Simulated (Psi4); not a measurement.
**Frequency calculation of B₂ (part 1 of 3)**

System: B₂, multiplicity 3.
Method: BLYP/6-31G*, UKS (Psi4 1.11).

The geometry was optimised with BLYP/6-31G*.

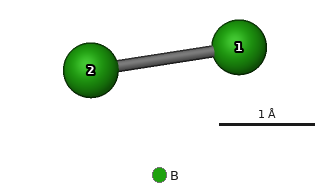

Fig. 1: The structure (ball-and-stick view, seen at a tilt; atoms are numbered from 1 in the order of the input). Bond lengths as drawn: B–B 1.62 Å.

Input file (calc.in):
```
memory 1600 mb

molecule {
  0 3
  B
  B 1 R2

  R2 = 1.624798
}

set globals {
  basis                      6-31G*
  reference                  uks
  t                          298.15
  rotational_symmetry_number 2
}

E = freq("blyp")
```

Hardware: 1 thread of AMD EPYC (Zen 3), 24 GiB of memory available, shared host.

Launch command:
```bash
psi4 -n 1 calc.in calc.out
```

Output:
```
Psi4 1.11 release

         ----------------------------------------------------------
                                   FINDIF
         ----------------------------------------------------------

  Using finite-differences of gradients to determine vibrational frequencies and
  normal modes. Resulting frequencies are only valid at stationary points.
    Generating geometries for use with 3-point formula.
    Displacement size will be 5.00e-03.
    Number of atoms is 2.
    Number of irreps is 8.
    Number of SALCs is 3.
    Translations projected? 1. Rotations projected? 0.
    Index of SALCs per irrep:
      1 :  0
      2 :
      3 :  1
      4 :  2
      5 :
      6 :
      7 :
      8 :
    Number of SALCs per irrep:
      Irrep 1: 1
      Irrep 2: 0
      Irrep 3: 1
      Irrep 4: 1
      Irrep 5: 0
      Irrep 6: 0
      Irrep 7: 0
      Irrep 8: 0
    Number of geometries (including reference) is 5.
    Number of displacements per irrep:
      Irrep 1: 2
      Irrep 2: 0
      Irrep 3: 1
      Irrep 4: 1
      Irrep 5: 0
      Irrep 6: 0
      Irrep 7: 0
      Irrep 8: 0
 5 displacements needed ...

  //>>>>>>>>>>>>>>>>>>>>>>>>>>>>>>>>>>>//
  //    FiniteDifference Computations  //
  //<<<<<<<<<<<<<<<<<<<<<<<<<<<<<<<<<<<//

    -----------------------------------------------------------------------
                               Psi4 1.11 release

    h
    h
    h

    -----------------------------------------------------------------------

    Memory:     1.5 GiB
    Threads:    1
                ecpint, einsums, f̶o̶r̶t̶e̶, gauxc, gcp, g̶d̶m̶a̶, geometric, g̶p̶u̶_̶d̶f̶c̶c̶,
                i̶n̶t̶e̶g̶r̶a̶t̶o̶r̶x̶x̶, i̶p̶i̶, libefp, m̶d̶i̶, m̶p̶2̶d̶, m̶r̶c̶c̶, ooo,
                o̶p̶e̶n̶f̶e̶r̶m̶i̶o̶n̶p̶s̶i̶4̶, pcmsolver, p̶s̶i̶4̶f̶o̶c̶k̶c̶i̶, p̶s̶i̶x̶a̶s̶,
                p̶y̶e̶i̶n̶s̶u̶m̶s̶, r̶e̶s̶p̶, s̶i̶m̶i̶n̶t̶, s̶n̶s̶m̶p̶2̶,
                v̶2̶r̶d̶m̶_̶c̶a̶s̶s̶c̶f̶

gradient() will perform analytic gradient computation.

   => Loading Basis Set <=

    Name: 6-31G*
    Role: ORBITAL
    Keyword: BASIS

         ---------------------------------------------------------
                                   SCF
                              UKS Reference
                        1 Threads,   1525 MiB Core
         ---------------------------------------------------------

  ==> Geometry <==

    Molecular point group: d2h
    Full point group: D_inf_h

    Geometry (in Bohr), charge = 0, multiplicity = 3:

       Center              X                  Y                   Z               Mass
    ------------   -----------------  -----------------  -----------------  -----------------
         B            0.000000000000     0.000000000000    -1.535211614596    11.009305360000
         B            0.000000000000     0.000000000000     1.535211614596    11.009305360000

  Running in d2h symmetry.

  Rotational constants: A = ************  B =      1.16003  C =      1.16003 [cm^-1]
  Rotational constants: A = ************  B =  34776.71255  C =  34776.71255 [MHz]
  Nuclear repulsion =    8.142199994553168

  Charge       = 0
  Multiplicity = 3
  Electrons    = 10
  Nalpha       = 6
  Nbeta        = 4

  ==> Algorithm <==

  SCF Algorithm Type is DF.
  DIIS enabled.
  MOM disabled.
  Fractional occupation disabled.
  Guess Type is SAD.
  Energy threshold   = 1.00e-08
  Density threshold  = 1.00e-08
  Integral threshold = 1.00e-12

  ==> Primary Basis <==

  Basis Set: 6-31G*
    Blend: 6-31G*
    Number of shells: 12
    Number of basis functions: 30
    Number of Cartesian functions: 30
    Spherical Harmonics?: false
    Max angular momentum: 2

  ==> DFT Potential <==

   => LibXC <=

    Version 7.1.2

   => Composite Functional: BLYP <=

    BLYP GGA Exchange-Correlation Functional

    Deriv               =              1
    GGA                 =           TRUE
    Meta                =          FALSE

    Exchange Hybrid     =          FALSE
    MP2 Hybrid          =          FALSE

   => Exchange Functionals <=

    1.0000     XC_GGA_X_B88

   => Correlation Functionals <=

    1.0000     XC_GGA_C_LYP

   => LibXC Density Thresholds  <==

    XC_GGA_C_LYP:  1.00E-14
    XC_GGA_X_B88:  1.00E-15

   => Molecular Quadrature <=

    Radial Scheme          =       TREUTLER
    Pruning Scheme         =           NONE
    Nuclear Scheme         =       TREUTLER

    Blocking Scheme        =         OCTREE
    BS radius alpha        =              1
    Pruning alpha          =              1
    Radial Points          =             75
    Spherical Points       =            302
    Total Points           =          41852
    Total Blocks           =            374
    Max Points             =            254
    Max Functions          =             30
    Weights Tolerance      =       1.00E-15

   => Loading Basis Set <=

    Name: (6-31G* AUX)
    Role: JKFIT
    Keyword: DF_BASIS_SCF

  ==> Integral Setup <==

  DFHelper Memory: AOs need 0.001 GiB; user supplied 1.082 GiB.
  SCF_SUBTYPE=INCORE selected. In-core MEM_DF algorithm will be used.
  Using in-core AOs.

  ==> MemDFJK: Density-Fitted J/K Matrices <==

    J tasked:                   Yes
    K tasked:                    No
    wK tasked:                   No
    Memory [MiB]:              1107
    Algorithm:                 Core
    Schwarz Cutoff:           1E-12
    Mask sparsity (%):       0.0000
    Fitting Condition:        1E-10

   => Auxiliary Basis Set <=

  Basis Set: (6-31G* AUX)
    Blend: CC-PVDZ-JKFIT
    Number of shells: 48
    Number of basis functions: 162
    Number of Cartesian functions: 162
    Spherical Harmonics?: false
    Max angular momentum: 3

  Cached 100.0% of DFT collocation blocks in 0.036 [GiB].

  Minimum eigenvalue in the overlap matrix is 1.8331861965E-02.
  Reciprocal condition number of the overlap matrix is 4.1855478315E-03.
    Using symmetric orthogonalization.

  ==> Pre-Iterations <==

  SCF Guess: Superposition of Atomic Densities via on-the-fly atomic UHF (no occupation information).

   -------------------------
    Irrep   Nso     Nmo
   -------------------------
     Ag         8       8
     B1g        1       1
     B2g        3       3
     B3g        3       3
     Au         1       1
     B1u        8       8
     B2u        3       3
     B3u        3       3
   -------------------------
    Total      30      30
   -------------------------

  ==> Iterations <==

                           Total Energy        Delta E     RMS |[F,P]|

   @DF-UKS iter SAD:   -48.95696855049601   -4.89570e+01   0.00000e+00
   @DF-UKS iter   1:   -49.35352632338518   -3.96558e-01   1.63406e-02 DIIS/ADIIS
   @DF-UKS iter   2:   -49.36012696912579   -6.60065e-03   1.44357e-02 DIIS/ADIIS
   @DF-UKS iter   3:   -49.39428993867361   -3.41630e-02   8.30035e-04 DIIS/ADIIS
   @DF-UKS iter   4:   -49.39439591836359   -1.05980e-04   1.23627e-04 DIIS/ADIIS
   @DF-UKS iter   5:   -49.39439844412058   -2.52576e-06   1.63016e-05 DIIS
   @DF-UKS iter   6:   -49.39439850071159   -5.65910e-08   1.58273e-06 DIIS
   @DF-UKS iter   7:   -49.39439850156975   -8.58165e-10   2.40979e-07 DIIS
   @DF-UKS iter   8:   -49.39439850158962   -1.98668e-11   2.37638e-08 DIIS
   @DF-UKS iter   9:   -49.39439850158973   -1.06581e-13   1.19774e-09 DIIS
  Energy and wave function converged.

  ==> Post-Iterations <==

   Electrons on quadrature grid:
      Nalpha   =    6.0000002866 ; deviation = 2.866e-07
      Nbeta    =    4.0000001722 ; deviation = 1.722e-07
      Ntotal   =   10.0000004588 ; deviation = 4.588e-07

   @Spin Contamination Metric:   4.681125976E-03
   @S^2 Expected:                2.000000000E+00
   @S^2 Observed:                2.004681126E+00
   @S   Expected:                1.000000000E+00
   @S   Observed:                1.000000000E+00

    Orbital Energies [Eh]
    ---------------------

    Alpha Occupied:

       1Ag    -6.616989     1B1u   -6.616557     2Ag    -0.475303
       2B1u   -0.259154     1B2u   -0.198887     1B3u   -0.198887

    Alpha Virtual:

       3Ag    -0.172554     1B3g   -0.036573     1B2g   -0.036573
       3B1u    0.200395     4Ag     0.341084     2B2u    0.353662
       2B3u    0.353662     5Ag     0.396580     2B3g    0.421201
       2B2g    0.421201     4B1u    0.430349     5B1u    0.729293
       3B3u    0.996853     3B2u    0.996853     1B1g    1.096391
       6Ag     1.096391     1Au     1.275539     6B1u    1.275539
       7Ag     1.405709     3B2g    1.641465     3B3g    1.641465
       7B1u    1.965295     8Ag     3.201507     8B1u    3.319420

    Beta Occupied:

       1Ag    -6.608855     1B1u   -6.608415     2Ag    -0.428473
       2B1u   -0.229225

    Beta Virtual:

       3Ag    -0.161164     1B2u   -0.142485     1B3u   -0.142485
       1B3g    0.013405     1B2g    0.013405     3B1u    0.226313
       4Ag     0.355175     2B2u    0.388663     2B3u    0.388663
       5Ag     0.420020     4B1u    0.439880     2B3g    0.453496
       2B2g    0.453496     5B1u    0.763962     3B3u    1.035197
       3B2u    1.035197     6Ag     1.172261     1B1g    1.172261
       6B1u    1.353010     1Au     1.353011     7Ag     1.439535
       3B2g    1.685052     3B3g    1.685052     7B1u    1.983003
       8Ag     3.233045     8B1u    3.351301

    Final Occupation by Irrep:
             Ag   B1g   B2g   B3g    Au   B1u   B2u   B3u
    DOCC [     2,    0,    0,    0,    0,    2,    0,    0 ]
    SOCC [     0,    0,    0,    0,    0,    0,    1,    1 ]
    NA   [     2,    0,    0,    0,    0,    2,    1,    1 ]
    NB   [     2,    0,    0,    0,    0,    2,    0,    0 ]

  @DF-UKS Final Energy:   -49.39439850158973

   => Energetics <=

    Nuclear Repulsion Energy =              8.1421999945531685
    One-Electron Energy =                 -81.1432765807831800
    Two-Electron Energy =                  31.4697691366474572
    DFT Exchange-Correlation Energy =      -7.8630910520071717
    Empirical Dispersion Energy =           0.0000000000000000
    VV10 Nonlocal Energy =                  0.0000000000000000
    Total Energy =                        -49.3943985015897269

  UHF NO Occupations:
  HONO-2 :    2B1u 1.9980418
  HONO-1 :    1B3u 1.0000000
  HONO-0 :    1B2u 1.0000000
  LUNO+0 :    3B1u 0.0019582
  LUNO+1 :    3 Ag 0.0003838
  LUNO+2 :    4 Ag 0.0000003
  LUNO+3 :    4B1u 0.0000003

Computation Completed

Properties will be evaluated at   0.000000,   0.000000,   0.000000 [a0]

Properties computed using the SCF density matrix

 Multipole Moments:

 ------------------------------------------------------------------------------------
     Multipole            Electronic (a.u.)      Nuclear  (a.u.)        Total (a.u.)
 ------------------------------------------------------------------------------------

 L = 1.  Multiply by 2.5417464519 to convert [e a0] to [Debye]
 Dipole X            :          0.0000000            0.0000000            0.0000000
 Dipole Y            :          0.0000000            0.0000000            0.0000000
 Dipole Z            :          0.0000000            0.0000000            0.0000000
 Magnitude           :                                                    0.0000000

 ------------------------------------------------------------------------------------

	total time  =          1 seconds =       0.02 minutes

         ------------------------------------------------------------
                                   SCF GRAD
         ------------------------------------------------------------

  ==> Geometry <==

    Molecular point group: d2h
    Full point group: D_inf_h

    Geometry (in Bohr), charge = 0, multiplicity = 3:

       Center              X                  Y                   Z               Mass
    ------------   -----------------  -----------------  -----------------  -----------------
         B            0.000000000000     0.000000000000    -1.535211614596    11.009305360000
         B            0.000000000000     0.000000000000     1.535211614596    11.009305360000

  Nuclear repulsion =    8.142199994553168

  ==> Basis Set <==

  Basis Set: 6-31G*
    Blend: 6-31G*
    Number of shells: 12
    Number of basis functions: 30
    Number of Cartesian functions: 30
    Spherical Harmonics?: false
    Max angular momentum: 2

  ==> DFJKGrad: Density-Fitted SCF Gradients <==

    Gradient:                    1
    J tasked:                  Yes
    K tasked:                   No
    wK tasked:                  No
    Integrals threads:           1
    Memory [MiB]:             1144
    Schwarz Cutoff:          1E-12
    Fitting Condition:       1E-10

   => Auxiliary Basis Set <=

  Basis Set: (6-31G* AUX)
    Blend: CC-PVDZ-JKFIT
    Number of shells: 48
    Number of basis functions: 162
    Number of Cartesian functions: 162
    Spherical Harmonics?: false
    Max angular momentum: 3

   => Molecular Quadrature <=

    Radial Scheme          =       TREUTLER
    Pruning Scheme         =           NONE
    Nuclear Scheme         =       TREUTLER

    Blocking Scheme        =         OCTREE
    BS radius alpha        =              1
    Pruning alpha          =              1
    Radial Points          =             75
    Spherical Points       =            302
    Total Points           =          41852
    Total Blocks           =            374
    Max Points             =            254
    Max Functions          =             30
    Weights Tolerance      =       1.00E-15

  -Total Gradient:
     Atom            X                  Y                   Z
    ------   -----------------  -----------------  -----------------
       1        0.000000000000     0.000000000000     0.000101865178
       2       -0.000000000000     0.000000000000    -0.000101865178

	total time  =          1 seconds =       0.02 minutes

    Psi4 run time: 0:00:01.54

    -----------------------------------------------------------------------
                               Psi4 1.11 release

    h
    h
    h

    -----------------------------------------------------------------------

    Memory:     1.5 GiB
    Threads:    1
                ecpint, einsums, f̶o̶r̶t̶e̶, gauxc, gcp, g̶d̶m̶a̶, geometric, g̶p̶u̶_̶d̶f̶c̶c̶,
                i̶n̶t̶e̶g̶r̶a̶t̶o̶r̶x̶x̶, i̶p̶i̶, libefp, m̶d̶i̶, m̶p̶2̶d̶, m̶r̶c̶c̶, ooo,
                o̶p̶e̶n̶f̶e̶r̶m̶i̶o̶n̶p̶s̶i̶4̶, pcmsolver, p̶s̶i̶4̶f̶o̶c̶k̶c̶i̶, p̶s̶i̶x̶a̶s̶,
                p̶y̶e̶i̶n̶s̶u̶m̶s̶, r̶e̶s̶p̶, s̶i̶m̶i̶n̶t̶, s̶n̶s̶m̶p̶2̶,
                v̶2̶r̶d̶m̶_̶c̶a̶s̶s̶c̶f̶

gradient() will perform analytic gradient computation.

  ==> Geometry <==

    Molecular point group: d2h
    Full point group: D_inf_h

    Geometry (in Bohr), charge = 0, multiplicity = 3:

       Center              X                  Y                   Z               Mass
    ------------   -----------------  -----------------  -----------------  -----------------
         B            0.000000000000     0.000000000000    -1.536277167575    11.009305360000
         B            0.000000000000     0.000000000000     1.536277167575    11.009305360000

  Running in d2h symmetry.

  Rotational constants: A = ************  B =      1.15842  C =      1.15842 [cm^-1]
  Rotational constants: A = ************  B =  34728.48743  C =  34728.48743 [MHz]
  Nuclear repulsion =    8.136552611617278

  Charge       = 0
  Multiplicity = 3
  Electrons    = 10
  Nalpha       = 6
  Nbeta        = 4

   => Auxiliary Basis Set <=

  Basis Set: (6-31G* AUX)
    Blend: CC-PVDZ-JKFIT
    Number of shells: 48
    Number of basis functions: 162
    Number of Cartesian functions: 162
    Spherical Harmonics?: false
    Max angular momentum: 3

  Cached 100.0% of DFT collocation blocks in 0.036 [GiB].
```

Time and hardware: the Psi4 run behind this (2 atoms in its input) took 9.3 s of wall time on one thread of AMD EPYC 7B13 (Zen 3). The machine was shared, so the time is rough.
